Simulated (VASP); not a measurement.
# H on W(110): binding against coverage, part 10 of 10

Aim: adsorption energy and work function of H on W(110) from low coverage to a full layer.

VASP 6.6.1, plane waves and PAW; the level of theory is named at each step.

So far. Step 22 (The vacuum level with the adsorbate, coverage 2/9 …): The vacuum level lies 4.77 eV above the Fermi level at the upper face; the two faces differ by 0.06 eV, the step that the slab's dipole of -0.020 e·Å makes.

**23. Relaxing the adsorbate, coverage 3/9, k-mesh 4×4×1**

Level of this step: PBE; plane waves and PAW (W, H) (VASP).

System of this step: HW9 (W(110)). The cell holds 30 atoms: 27 W and 3 H. Its edges and angles: a = 9.516 Å, b = 8.241 Å, c = 19.486 Å, α = 90.0°, β = 90.0°, γ = 54.7°. It derives from W. 3 H over hollow sites of a 3 x 3 cell of W(110). Vacuum lies along c.

INCAR reads:

```
SYSTEM = HW9
PREC = Normal
ENCUT = 320
EDIFF = 1E-05
NELM = 120
ISMEAR = 1
SIGMA = 0.15
LREAL = Auto
ALGO = Fast
GGA = PE
NBANDS = 104
LASPH = .TRUE.
LORBIT = 11
LWAVE = .FALSE.
LCHARG = .FALSE.
KPAR = 4
NCORE = 2
IBRION = 2
NSW = 45
ISIF = 2
EDIFFG = -0.03
POTIM = 0.4
MAXMIX = 40
IDIPOL = 3
LDIPOL = .TRUE.
DIPOL = 0.5 0.5 0.511
```

POSCAR reads:

```
HW9
1.0
    9.5161849146      0.0000000000      0.0000000000
    4.7580924573      6.7289588841      0.0000000000
    0.0000000000      0.0000000000     19.4859725894
W H
27 3
Selective dynamics
Direct
    0.0000000000      0.0000000000      0.3848922600  F F F
    0.3333333300      0.0000000000      0.3848922600  F F F
    0.6666666700      0.0000000000      0.3848922600  F F F
    0.0000000000      0.3333333300      0.3848922600  F F F
    0.3333333300      0.3333333300      0.3848922600  F F F
    0.6666666700      0.3333333300      0.3848922600  F F F
    0.0000000000      0.6666666700      0.3848922600  F F F
    0.3333333300      0.6666666700      0.3848922600  F F F
    0.6666666700      0.6666666700      0.3848922600  F F F
    0.8333333300      0.3333333300      0.4961985800  T T T
    0.1666666700      0.3333333300      0.4961985800  T T T
    0.5000000000      0.3333333300      0.4961985800  T T T
    0.8333333300      0.6666666700      0.4961985800  T T T
    0.1666666700      0.6666666700      0.4961985800  T T T
    0.5000000000      0.6666666700      0.4961985800  T T T
    0.8333333300      0.0000000000      0.4961985800  T T T
    0.1666666700      0.0000000000      0.4961985800  T T T
    0.5000000000      0.0000000000      0.4961985800  T T T
    0.0000000000      0.0000000000      0.6073994000  T T T
    0.3333333300      0.0000000000      0.6073994000  T T T
    0.6666666700      0.0000000000      0.6073994000  T T T
    0.0000000000      0.3333333300      0.6073994000  T T T
    0.3333333300      0.3333333300      0.6073994000  T T T
    0.6666666700      0.3333333300      0.6073994000  T T T
    0.0000000000      0.6666666700      0.6073994000  T T T
    0.3333333300      0.6666666700      0.6073994000  T T T
    0.6666666700      0.6666666700      0.6073994000  T T T
    0.1250000000      0.0833333300      0.6484545700  T T T
    0.4583333300      0.4166666700      0.6484545700  T T T
    0.7916666700      0.7500000000      0.6484545700  T T T
```

KPOINTS reads:

```
Automatic mesh
0
Gamma
4 4 1
0 0 0
```

The projector-augmented-wave data sets are W and H (PBE family, release 64).

Launch:

```bash
mpirun -np 8 vasp_std
```

The log of the run:

```text
[banner, memory and clock lines left out]
running    8 mpi-ranks, on    1 nodes
[...]
LDA part: xc-table for (Slater+PW92), standard interpolation
 POSCAR, INCAR and KPOINTS ok, starting setup
[...]
entering main loop
       N       E                     dE             d eps       ncg     rms          rms(c)
DAV:   1     0.697607806226E+03    0.69761E+03   -0.46550E+04  1456   0.849E+02
DAV:   2    -0.239130848651E+03   -0.93674E+03   -0.89608E+03  2088   0.216E+02
DAV:   3    -0.349009834378E+03   -0.10988E+03   -0.10585E+03  1712   0.762E+01
DAV:   4    -0.358276848518E+03   -0.92670E+01   -0.90712E+01  2456   0.187E+01
[...]
RMM:  28    -0.336487004462E+03   -0.42328E-04   -0.14246E-05   873   0.728E-03    0.711E-03
RMM:  29    -0.336487015758E+03   -0.11296E-04   -0.74114E-06   836   0.572E-03    0.749E-03
RMM:  30    -0.336487017112E+03   -0.13544E-05   -0.27963E-06   796   0.390E-03
   1 F= -.33648702E+03 E0= -.33649528E+03  d E =-.336487E+03
[... from here on, the cycles between the ionic steps are left out ...]
   2 F= -.33674036E+03 E0= -.33674711E+03  d E =-.253342E+00
   3 F= -.33676598E+03 E0= -.33677178E+03  d E =-.278962E+00
   4 F= -.33685626E+03 E0= -.33686264E+03  d E =-.902811E-01
   5 F= -.33696150E+03 E0= -.33696925E+03  d E =-.195525E+00
   6 F= -.33701754E+03 E0= -.33702503E+03  d E =-.560317E-01
   7 F= -.33701807E+03 E0= -.33702551E+03  d E =-.565657E-01
   8 F= -.33703725E+03 E0= -.33704497E+03  d E =-.191823E-01
   9 F= -.33704372E+03 E0= -.33705177E+03  d E =-.256502E-01
  10 F= -.33705240E+03 E0= -.33706077E+03  d E =-.867663E-02
  11 F= -.33705243E+03 E0= -.33706082E+03  d E =-.871307E-02
  12 F= -.33705314E+03 E0= -.33706147E+03  d E =-.707269E-03
  13 F= -.33705316E+03 E0= -.33706149E+03  d E =-.722919E-03
[...]
reached required accuracy - stopping structural energy minimisation
```

The job ended after 4.4 min (8 MPI ranks of Intel Xeon 6975P-C (Granite Rapids), shared host; peak memory 3.3 GiB).

From OUTCAR (step 23):

```text
  Total      -42.3430285    -27.6158029     -2.0995159      0.0000000      0.4782495      0.0000000
  in kB      -54.3700415    -35.4597298     -2.6958574      0.0000000      0.6140904      0.0000000
  external PRESSURE =     -30.8418762 kB  Pullay stress =       0.0000000 kB

 POSITION                                       TOTAL-FORCE (eV/Angst)
 -----------------------------------------------------------------------------------
      0.00000      0.00000      7.50000         0.014617     -0.034844     -0.044998
      3.17206      0.00000      7.50000        -0.014617     -0.034844     -0.044998
      6.34412      0.00000      7.50000        -0.000000      0.010090      0.094947
      1.58603      2.24299      7.50000        -0.000000      0.010090      0.094947
      4.75809      2.24299      7.50000         0.014617     -0.034844     -0.044998
      7.93015      2.24299      7.50000        -0.014617     -0.034844     -0.044998
      3.17206      4.48597      7.50000        -0.014617     -0.034844     -0.044998
      6.34412      4.48597      7.50000        -0.000000      0.010090      0.094947
      9.51618      4.48597      7.50000         0.014617     -0.034844     -0.044998
      9.51229      2.23720      9.67092        -0.001676      0.006831     -0.009649
      3.17595      2.23720      9.67092         0.001676      0.006831     -0.009649
      6.34412      2.23433      9.67131        -0.000000      0.026175     -0.003018
     11.10222      4.47731      9.67131        -0.000000      0.026175     -0.003018
      4.75420      4.48019      9.67092        -0.001676      0.006831     -0.009649
[...]
-----------------------------------------------------------------------------------
    total drift:                                0.000035     -0.006755     -0.025273

  FREE ENERGIE OF THE ION-ELECTRON SYSTEM (eV)
  ---------------------------------------------------
  free  energy   TOTEN  =      -337.0531555008 eV

  energy  without entropy=     -337.0781697015  energy(sigma->0) =     -337.06149357

[... 3 parts as in an earlier step ...]

[... 1 further part left out ...]
[key lines of the parts left out:]
E-fermi :  -0.3185
```

The run ended after 13 ionic steps, 0.566 eV below its first step, once the forces on the free atoms met EDIFFG = -0.03.

**24. The vacuum level with the adsorbate, coverage 3/9, k-mesh 4×4×1**

INCAR reads:

```
SYSTEM = HW9
PREC = Normal
ENCUT = 320
EDIFF = 1E-06
NELM = 120
ISMEAR = 1
SIGMA = 0.15
LREAL = Auto
ALGO = Fast
GGA = PE
NBANDS = 104
LASPH = .TRUE.
LORBIT = 11
LWAVE = .FALSE.
LCHARG = .FALSE.
KPAR = 4
NCORE = 2
IDIPOL = 3
LDIPOL = .TRUE.
DIPOL = 0.5 0.5 0.513
LVHAR = .TRUE.
LVACPOTAV = .TRUE.
```

POSCAR reads:

```
HW9
1.0
    9.5161849146      0.0000000000      0.0000000000
    4.7580924573      6.7289588841      0.0000000000
    0.0000000000      0.0000000000     19.4859725894
W H
27 3
Selective dynamics
Direct
    0.0000000000      0.0000000000      0.3848922600  F F F
    0.3333333300      0.0000000000      0.3848922600  F F F
    0.6666666700      0.0000000000      0.3848922600  F F F
    0.0000000000      0.3333333300      0.3848922600  F F F
    0.3333333300      0.3333333300      0.3848922600  F F F
    0.6666666700      0.3333333300      0.3848922600  F F F
    0.0000000000      0.6666666700      0.3848922600  F F F
    0.3333333300      0.6666666700      0.3848922600  F F F
    0.6666666700      0.6666666700      0.3848922600  F F F
    0.8333541848      0.3324734545      0.4963017162  T T T
    0.1675056908      0.3324734545      0.4963017162  T T T
    0.5006433720      0.3320465859      0.4963217691  T T T
    0.8339767020      0.6653799259      0.4963217691  T T T
    0.1666875248      0.6658067945      0.4963017162  T T T
    0.5008390208      0.6658067945      0.4963017162  T T T
    0.8341723508      0.9991401245      0.4963017162  T T T
    0.1673100420      0.9987132559      0.4963217691  T T T
    0.5000208548      0.9991401245      0.4963017162  T T T
    0.0006551463      0.9962852597      0.6088064926  T T T
    0.3363929240      0.9962852597      0.6088064926  T T T
    0.6684599791      0.9964133819      0.6079106860  T T T
    0.0017933091      0.3297467119      0.6079106860  T T T
    0.3339884763      0.3296185897      0.6088064926  T T T
    0.6697262640      0.3296185897      0.6088064926  T T T
    0.0030595940      0.6629519297      0.6088064926  T T T
    0.3351266391      0.6630800519      0.6079106860  T T T
    0.6673218163      0.6629519297      0.6088064926  T T T
    0.1192115723      0.0949101854      0.6638533749  T T T
    0.4525449023      0.4282435254      0.6638533749  T T T
    0.7858782423      0.7615768554      0.6638533749  T T T
```

KPOINTS is that of step 23.

Launch:

```bash
mpirun -np 8 vasp_std
```

The log of the run:

```text
[... set-up lines as in an earlier step ...]
 entering main loop
       N       E                     dE             d eps       ncg     rms          rms(c)
DAV:   1     0.689121253881E+03    0.68912E+03   -0.46474E+04  1456   0.849E+02
DAV:   2    -0.240769844788E+03   -0.92989E+03   -0.88960E+03  2088   0.215E+02
DAV:   3    -0.349483705113E+03   -0.10871E+03   -0.10478E+03  1744   0.754E+01
DAV:   4    -0.358584143369E+03   -0.91004E+01   -0.89047E+01  2440   0.184E+01
[...]
RMM:  32    -0.337053161439E+03   -0.12510E-05   -0.67839E-07   955   0.208E-03    0.496E-03
RMM:  33    -0.337053160961E+03    0.47784E-06   -0.10280E-05  1695   0.516E-03    0.115E-03
RMM:  34    -0.337053161281E+03   -0.31975E-06   -0.51692E-07   935   0.180E-03
 [... a notice as in an earlier step ...]

   1 F= -.33705316E+03 E0= -.33706150E+03  d E =0.250023E-01
```

Run time: 73 s. Hardware: 8 MPI ranks; peak memory 2.9 GiB; 9.6 min of CPU time.

Parts of OUTCAR (step 24):

```text
  Total      -42.3457984    -27.6213872     -2.1097873      0.0000000      0.4788592      0.0000000
  in kB      -54.3735981    -35.4669003     -2.7090463      0.0000000      0.6148732      0.0000000
  external PRESSURE =     -30.8498482 kB  Pullay stress =       0.0000000 kB

 POSITION                                       TOTAL-FORCE (eV/Angst)
 -----------------------------------------------------------------------------------
      0.00000      0.00000      7.50000         0.014609     -0.034326     -0.044927
      3.17206      0.00000      7.50000        -0.014609     -0.034326     -0.044927
      6.34412      0.00000      7.50000        -0.000000      0.010787      0.095106
      1.58603      2.24299      7.50000        -0.000000      0.010787      0.095106
      4.75809      2.24299      7.50000         0.014609     -0.034326     -0.044927
      7.93015      2.24299      7.50000        -0.014609     -0.034326     -0.044927
      3.17206      4.48597      7.50000        -0.014609     -0.034326     -0.044927
      6.34412      4.48597      7.50000        -0.000000      0.010787      0.095106
      9.51618      4.48597      7.50000         0.014609     -0.034326     -0.044927
      9.51229      2.23720      9.67092        -0.001113      0.005357     -0.011134
      3.17595      2.23720      9.67092         0.001113      0.005357     -0.011134
      6.34412      2.23433      9.67131        -0.000000      0.026686     -0.001521
     11.10222      4.47731      9.67131        -0.000000      0.026686     -0.001521
      4.75420      4.48019      9.67092        -0.001113      0.005357     -0.011134
[...]
-----------------------------------------------------------------------------------
    total drift:                                0.000035     -0.017901     -0.027369

  FREE ENERGIE OF THE ION-ELECTRON SYSTEM (eV)
  ---------------------------------------------------
  free  energy   TOTEN  =      -337.0531612810 eV

  energy  without entropy=     -337.0781635908  energy(sigma->0) =     -337.06149538

[... 2 parts as in an earlier step ...]

[... 1 further part left out ...]
[key lines of the parts left out:]
E-fermi :  -0.3185
```

Zero at the Fermi level. Planar average of the electrostatic potential against height:

| height (Å) | planar average of the electrostatic potential (eV) |
| --- | --- |
| 0 | 4.71 |
| 1 | 4.78 |
| 2 | 4.78 |
| 3 | 4.78 |
| 4 | 4.77 |
| 5 | 4.62 |
| 6 | 2.87 |
| 7 | -8.27 |
| 8 | -8.53 |
| 9 | -6.62 |
| 10 | -10.8 |
| 11 | -4.32 |
| 12 | -11.7 |
| 13 | -0.531 |
| 14 | 4.28 |
| 15 | 4.67 |
| 16 | 4.69 |
| 17 | 4.70 |
| 18 | 4.70 |
| 19 | 4.70 |

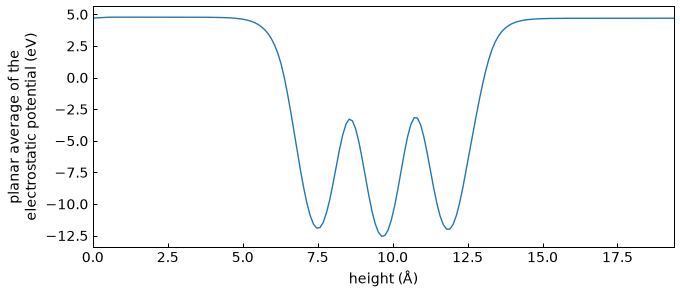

Planar average of the electrostatic potential, plotted against height.

At the end the adsorbate's closest contact with the slab is H-W at 1.92 Å, 1.58 Å to the side of the slab's atom, and its lowest atom lies 1.07 Å above the highest atom of the slab.

The vacuum level lies 4.69 eV above the Fermi level at the upper face; the two faces differ by 0.09 eV, the step that the slab's dipole of -0.031 e·Å makes.

VASP counts the dipole in electrons times Å, so a positive number points the physical dipole along −c.

The program found no field-free point at its default tolerance, but its printed level agrees with the flat part of the planar average.

**25. All coverages together**

This step: adsorption over the coverage, PBE; plane waves and PAW (VASP 6.6.1).

No new run; the numbers come from the runs before.

Four layers in the 1 x 1 and 2 x 2 cells, three in the 3 x 3 cell. Coverage series, by row:

| coverage (ML) | as a fraction | adsorption energy an adsorbate (eV) | change of the work function (eV) | height over the mean of the top layer (Å) | largest sideways move of an adsorbate, within the symmetry kept (Å) |
| --- | --- | --- | --- | --- | --- |
| 0.1111 | 1/9 | -0.8159 | -0.0446 | 1.083 | 0.08 |
| 0.2222 | 2/9 | -0.8096 | -0.1012 | 1.081 | 0.09 |
| 0.25 | 1/4 | -0.8066 | -0.0714 | 1.072 | 0.08 |
| 0.3333 | 3/9 | -0.7952 | -0.1735 | 1.078 | 0.08 |
| 0.5 | 2/4 | -0.7802 | -0.2101 | 1.091 | 0.1 |
| 0.75 | 3/4 | -0.7832 | -0.2578 | 1.11 | 0.1 |
| 1 | 1/1 | -0.7588 | -0.4046 | 1.109 | 0.07 |

Each energy is the slab with adsorbates less the clean slab of the same cell, divided by their number, less -3.367 eV for half of H2.

**26. What came out**

```
coverage 1/9 : -0.82 eV
coverage 2/9 : -0.81 eV
coverage 1/4 : -0.81 eV
coverage 3/9 : -0.80 eV
coverage 2/4 : -0.78 eV
coverage 3/4 : -0.78 eV
coverage 1/1 : -0.76 eV
```

**Reading.** For H on the hollow site of W(110) the adsorption energy is -0.82 eV an adsorbate at a coverage of 1/9 and -0.76 eV at 1/1, against half of H2. The work function changes by -0.04 eV at 1/9, -0.10 eV at 2/9, -0.07 eV at 1/4, -0.17 eV at 3/9, -0.21 eV at 2/4, -0.26 eV at 3/4 and -0.40 eV at 1/1. The bare lower face drifts too, by up to 0.09 eV, a thin-slab error in these numbers. One arrangement was run at each coverage. The cells differ in sampling or projectors, and the largest has one layer fewer, which can shift the rows of one cell against another.

[Lines on the potential files, build, host, timing and source positions are cut from VASP's logs without a mark.]

[Logs are printed without paths, hosts, clocks, repeated set-up lines and the standing remarks that a program may print on its own settings, such as how far it seeks lower states.]

[Hosts, paths, dates, database ids (printed as entryN), source tags and the programs' standing remarks are cut or masked in the printed files.]

[Runs that stopped without an error message from VASP are left out.]

[In band tables of VASP the shares of atoms and orbitals are scaled to a sum of 1 inside the atoms' spheres.]
